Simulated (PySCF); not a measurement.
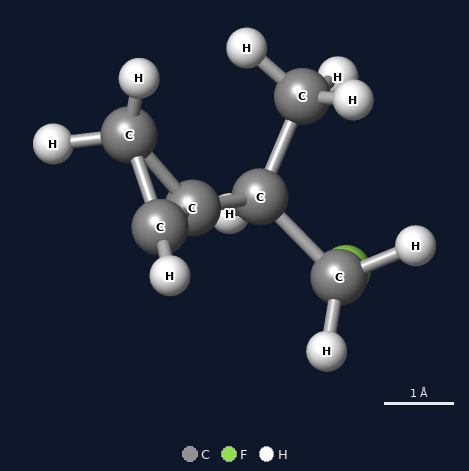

The structure (ball-and-stick view, seen at a tilt). Bond lengths as drawn: C–C 1.33 to 1.66 Å, C–F 1.50 Å and C–H 1.02 to 1.26 Å.

# C$_{6}$H$_{9}$F: excited-state calculation

System: C$_{6}$H$_{9}$F, SMILES C[C@@H](CF)C1=CC1.
Method: TDDFT B3LYP/def2-SVPD, vertical, gas phase, core orbitals frozen in the response (PySCF 2.14.0).

The geometry comes from this level: GFN2-xTB, normal-mode sample at 1000 K. It belongs to a series of runs on one base structure; here: normal-mode sample 5 at 1000 K.

## Input file
```
{"job": {"kind": "uv", "xc": "B3LYP", "basis": "def2-SVPD", "nstates": 5, "ntriplets": 2}, "charge": 0, "multiplicity": 1}
C     -0.788453    -1.399087     0.442305
C     -0.581633     0.031654    -0.236968
C     -1.712723     1.137755     0.269372
F     -2.825852     0.644180    -0.605376
C      0.858697     0.474478    -0.262464
C      1.989245     1.057748     0.125101
C      2.135898    -0.405616    -0.330283
H     -1.737693    -1.909604     0.283361
H     -0.810523    -1.157349     1.432406
H      0.016690    -2.046953     0.088495
H     -1.075965    -0.014298    -1.299456
H     -2.155251     0.793078     1.397922
H     -1.432402     2.312747     0.265059
H      2.350283     1.962626     0.641243
H      2.599933    -1.050158     0.311923
H      2.687244    -0.358475    -1.331375
```

The first line tells a small driver script what to run in PySCF; the rest is the geometry in Å.

Launched with:
```bash
OMP_NUM_THREADS=1 python <driver script> task.json out
```

## The program's output
```
coarse grid: 13184 points
cycle   1  E = -333.3483984652  dE =  3.616e-01  |g| = 5.977e-01  |ddm| = 5.972e+00
cycle   2  E = -333.2095685644  dE =  1.388e-01  |g| = 1.074e+00  |ddm| = 1.891e+00
cycle   3  E = -333.4245842492  dE = -2.150e-01  |g| = 1.119e-01  |ddm| = 1.034e+00
cycle   4  E = -333.4270956000  dE = -2.511e-03  |g| = 4.328e-02  |ddm| = 2.294e-01
cycle   5  E = -333.4274732163  dE = -3.776e-04  |g| = 1.661e-02  |ddm| = 7.460e-02
cycle   6  E = -333.4275321851  dE = -5.897e-05  |g| = 6.588e-03  |ddm| = 3.279e-02
cycle   7  E = -333.4275429442  dE = -1.076e-05  |g| = 1.396e-03  |ddm| = 1.131e-02
cycle   8  E = -333.4275434474  dE = -5.032e-07  |g| = 2.299e-04  |ddm| = 2.457e-03
final grid: 127200 points
cycle   9  E = -333.4892025287  dE = -5.065e-05  |g| = 5.404e-03  |ddm| = 1.494e-01
cycle  10  E = -333.4891956736  dE =  6.855e-06  |g| = 8.201e-03  |ddm| = 1.959e-02
cycle  11  E = -333.4892088798  dE = -1.321e-05  |g| = 1.148e-03  |ddm| = 9.245e-03
cycle  12  E = -333.4892091291  dE = -2.493e-07  |g| = 2.892e-04  |ddm| = 1.760e-03
cycle  13  E = -333.4892091429  dE = -1.382e-08  |g| = 1.778e-04  |ddm| = 6.950e-04
cycle  14  E = -333.4892091508  dE = -7.870e-09  |g| = 3.643e-05  |ddm| = 2.788e-04
cycle  15  E = -333.4892091511  dE = -3.109e-10  |g| = 1.148e-05  |ddm| = 8.169e-05
```

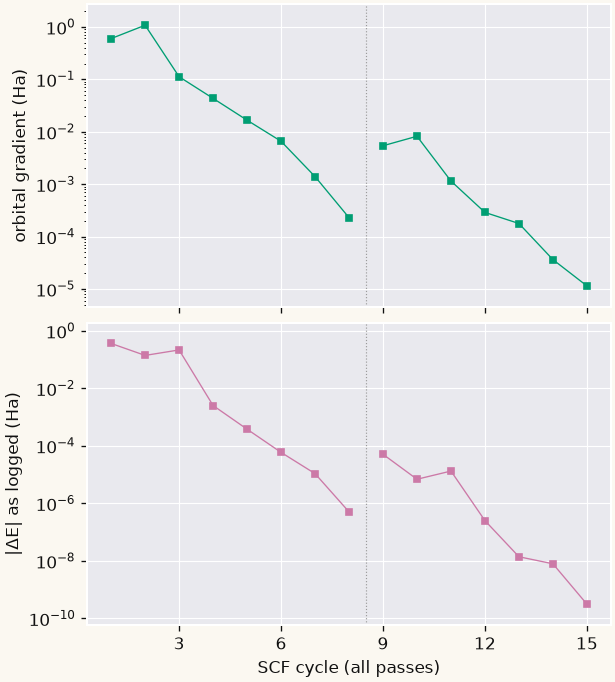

Convergence of the self-consistent field: orbital gradient and size of the energy change against the SCF cycle. The dotted line marks the change from a coarse to the final integration grid. The first 8 cycles use a coarse grid, the final grid takes over at cycle 9, and the field converges after 15 cycles in all.

```
converged SCF energy = -333.4892091511

Static polarisability (au): isotropic 78.387, principal 62.649 79.249 93.262

Singlet excitations
state   eV       nm        f      main configurations
  1   5.6060    221.2   0.10740   H->L 0.90
  2   5.9254    209.2   0.00494   H-1->L 0.96
  3   6.1009    203.2   0.02045   H->L+1 0.96
  4   6.5198    190.2   0.00049   H->L+2 0.90
  5   6.6536    186.3   0.01481   H->L+3 0.90

Triplet excitations (Tamm-Dancoff, eV): 3.5967 5.5264
```

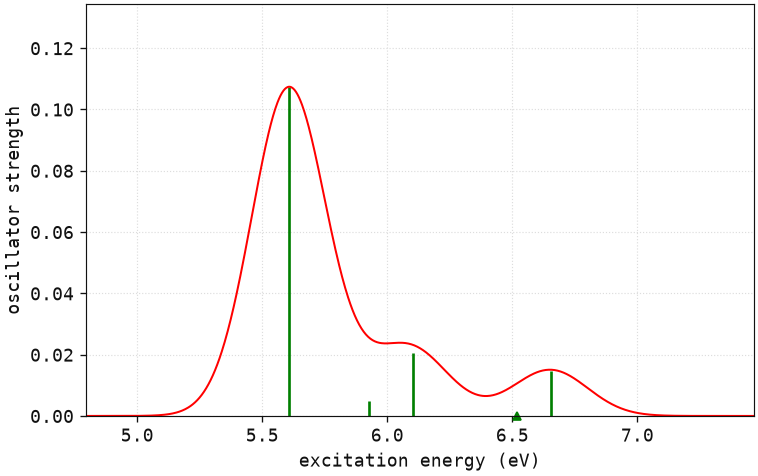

Computed excitations as sticks (degenerate states added up, dark ones marked on the axis), with a Gaussian envelope of 0.35 eV full width at half maximum, scaled to the tallest. Of the 5 states the lowest lies at 5.61 eV (f = 0.107); the strongest line is at 5.61 eV, or 221 nm (f = 0.107).

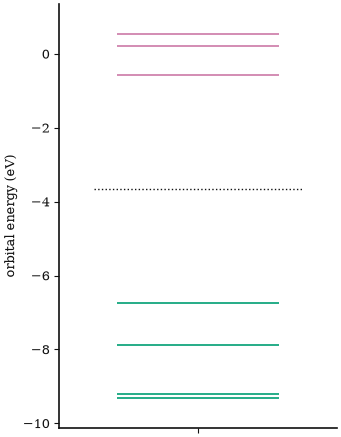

Orbital energies near the frontier; the dotted line parts filled from empty levels, and levels within 0.02 eV of each other stand side by side. Highest filled −6.73 eV, lowest empty −0.58 eV, 6.15 eV apart.

## Key numbers

```csv
quantity,value
outcome,converged
total energy,−333.489209 hartree
HOMO,−6.73 eV
LUMO,−0.58 eV
dipole moment,2.03 D
mean polarisability,78.39 a.u.
lowest singlet excitation,5.61 eV
hardware,"1 CPU thread, shared host"
wall time,70 s
peak memory,0.87 GiB
```
